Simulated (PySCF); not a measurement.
C$_{4}$H$_{6}$FN$_{2}$O (doublet)

Input file:

```
{"job": {"kind": "epr", "basis": "pcH-1"}, "charge": 0, "multiplicity": 2}
F      2.494684    -1.367976    -0.447348
C      2.177232    -0.036012    -0.304925
O      0.908994     0.219646    -0.740416
C     -0.150926    -0.360814     0.036271
C     -1.436618    -0.384381    -0.723780
C     -2.302613     0.434953    -0.054446
N     -1.763138     0.972426     1.045326
N     -0.536619     0.456888     1.165975
H      2.863869     0.529978    -0.943523
H      2.342188     0.192514     0.761386
H      0.179396    -1.357543     0.376287
H     -1.579925    -0.926020    -1.633544
H     -3.314725     0.678291    -0.312567
H      0.117522     0.947577     1.753138
```

Run with:

```sh
OMP_NUM_THREADS=1 python probes_run.py task.json out
```

Geometry: GFN2-xTB.

These are results of UKS B3LYP, pcH-1 on C F H N O, non-relativistic, mean-field spin-orbit, GIAO (PySCF), not measurements.

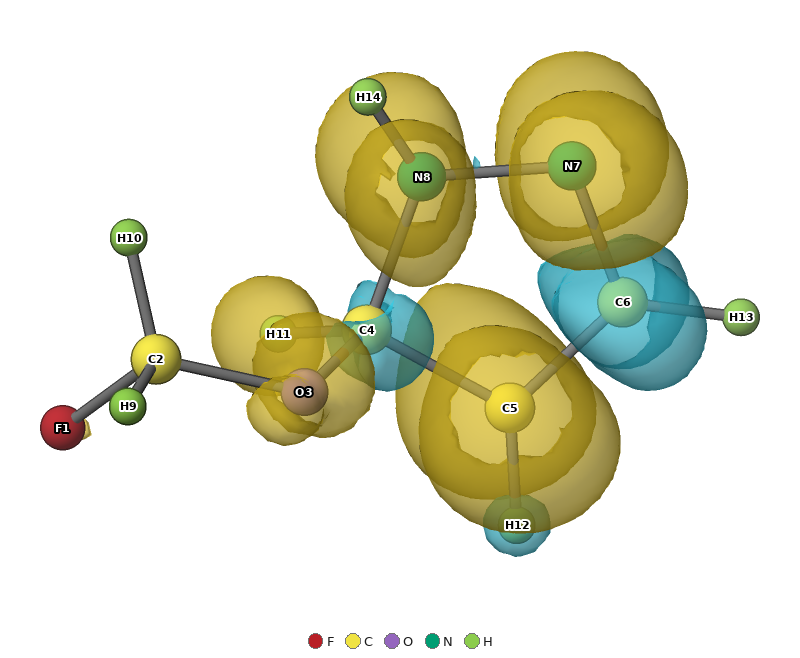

Figure 1. Isosurfaces of the spin density (α minus β) at +0.015 (yellow) and −0.015 e/Å³ (cyan), seen at a tilt.

Q: Which atoms carry the spin?

A: The unpaired spin (1 electron) lies mostly on N7 (about 0.4), C5 (about 0.3) and N8 (about 0.2), in electrons by Hirshfeld's partition.

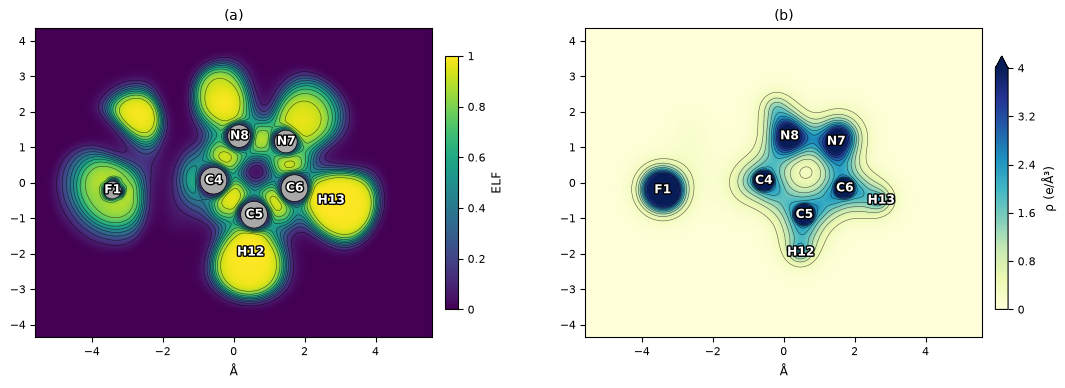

Figure 2. (a) electron localisation function; (b) electron density on the plane of atoms C5, C4 and N8. Grey discs cover the atomic cores in the ELF map.

Q: What do the fields say about this system?

A: The section cuts through F, C, N and H sites.
N–N (1.34 Å): ρ at the midpoint is about 2.5 e/Å³; the ELF peaks at about 0.90 between the atoms (localised, covalent bonding).
C–N (1.34 Å): the density is about 2.5 e/Å³ at the midpoint; the ELF peaks at about 0.90 between the atoms; localised, covalent bonding.
C–C (1.37 Å): ρ is about 2.2 e/Å³ halfway; the ELF peaks at about 0.95 between the atoms; localised, covalent bonding.
The ELF also peaks beside N7, away from the bonds: non-bonding electrons, paired or unpaired.

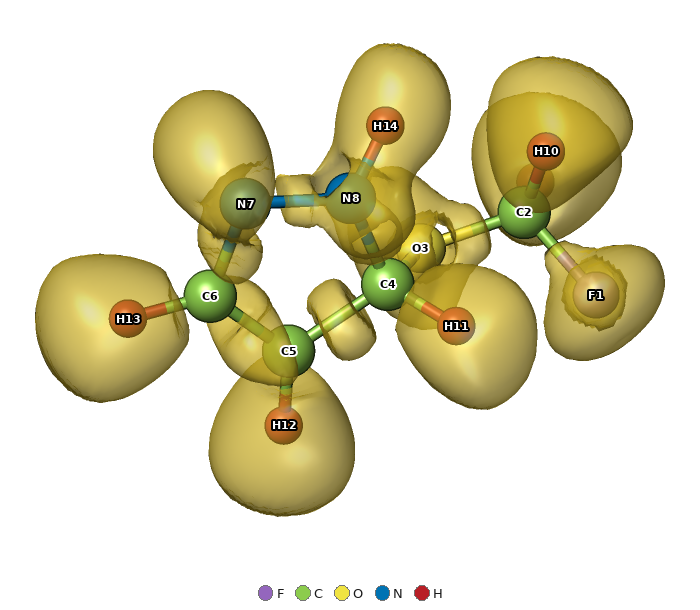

Figure 3. Isosurface of the electron localisation function at 0.75 (yellow), seen at an oblique angle. Only the valence region is drawn (cores and ρ < 0.01 e/Å³ removed).

Q: Identify the bonds, lone pairs and shells in this picture.

A: The ELF exceeds this value in two regions between bonded C–C atoms (shared pairs), six regions around hydrogen nuclei, one region on F in which the atom's valence shell and bonds are merged, one region on N in which the atom's valence shell and bonds are merged and one region on O in which the atom's valence shell and bonds are merged.

Run time: the PySCF run behind this (14 atoms in its input) took 57 s of wall time on one thread of Arm Neoverse V1, with a peak memory of 0.97 GiB. The host was shared, so the time is rough.
